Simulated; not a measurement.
Single-point calculation, with input and output: Al₃As

System: Al₃As (Pm-3m, 4 atoms in the cell).
Method: DFT, r2SCAN, plane waves, PAW.

The structure was made by swapping elements on the sites of another compound; it need not be a known phase.

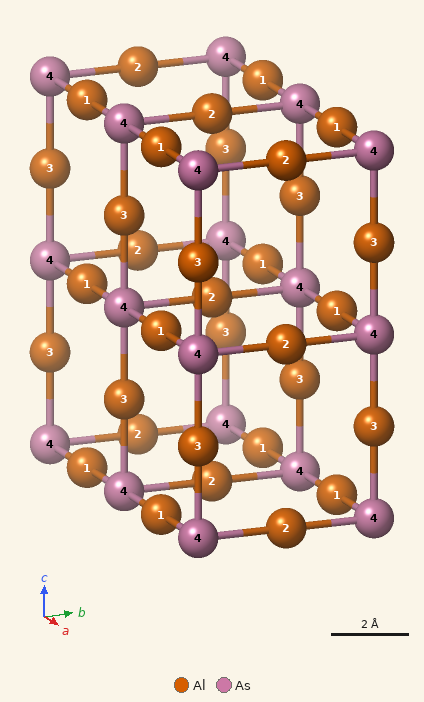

The input geometry (ball-and-stick view of the cell of the calculation, repeated 2 × 1 × 2, seen slightly off an axis; atoms are numbered from 1 in the order of the input). Near neighbours in the crystal (not all of them lie inside the picture): Al has 2 As at 2.51 Å; As has 6 Al at 2.51 Å.

**What the run reported**

| quantity | value |
| --- | --- |
| outcome | refused by the program |
| space group (tolerance 0.01 Å) | Pm-3m (221) |
| hardware | 1 thread of Intel Xeon (Sapphire Rapids), 176 GiB of memory available, shared host |

The input was spoiled on purpose: a misspelt key (`crystal.atoms`). The program refused the input: “YAML parse error: error: line 6 column 3: unknown field `atomss`, expected one of checkpoint, saddle_side, structure_sha256, lattice, periodic, space_group, setting, atoms, reduce_to_primitive, conventional_axes, supercell, defects, symmetry, host --> <input>:6:3 | 4 | - [0.0, 5.0119119947, 0.0] 5 | - [0.0, 0.0, …”

**The input**
```yaml
crystal:
  lattice:
    - [5.0119119947, 0.0, 0.0]
    - [0.0, 5.0119119947, 0.0]
    - [0.0, 0.0, 5.0119119947]
  atomss:
    - { symbol: Al, position: [0.5, 0.0, 0.0] }
    - { symbol: Al, position: [0.0, 0.5, 0.0] }
    - { symbol: Al, position: [0.0, 0.0, 0.5] }
    - { symbol: As, position: [0.0, 0.0, 0.0] }
basis:
  ecutwfc: 500
kpoints:
  mp_grid: { grid: [10, 10, 10] }
hamiltonian:
  xc: r2scan
scf:
  occupations: { method: gaussian, width: 0.1 }
  max_iter: 75
output:
  forces: true
  eigenvalues: true
  stress: true
```

Run as:
```bash
dft run input.yaml --threads 1 --pin off --max-ram 2560MiB --backend cpu --events-out ev --progress --plain --runs-dir out
```

**Log**
```
Error: YAML parse error: error: line 6 column 3: unknown field `atomss`, expected one of checkpoint, saddle_side, structure_sha256, lattice, periodic, space_group, setting, atoms, reduce_to_primitive, conventional_axes, supercell, defects, symmetry, host
 --> <input>:6:3
  |
4 |     - [0.0, 5.0119119947, 0.0]
5 |     - [0.0, 0.0, 5.0119119947]
6 |   atomss:
  |   ^ unknown field `atomss`, expected one of checkpoint, saddle_side, structure_sha256, lattice, periodic, space_group, setting, atoms, reduce_to_primitive, conventional_axes, supercell, defects, symmetry, host
7 |     - { symbol: Al, position: [0.5, 0.0, 0.0] }
8 |     - { symbol: Al, position: [0.0, 0.5, 0.0] }
  |
```

Timing: the run behind this (4 atoms in its input) lasted 0.03 s of wall time on one thread of Intel Xeon Platinum 8488C (Sapphire Rapids). The machine was shared, so the time is rough. The program was a development build.
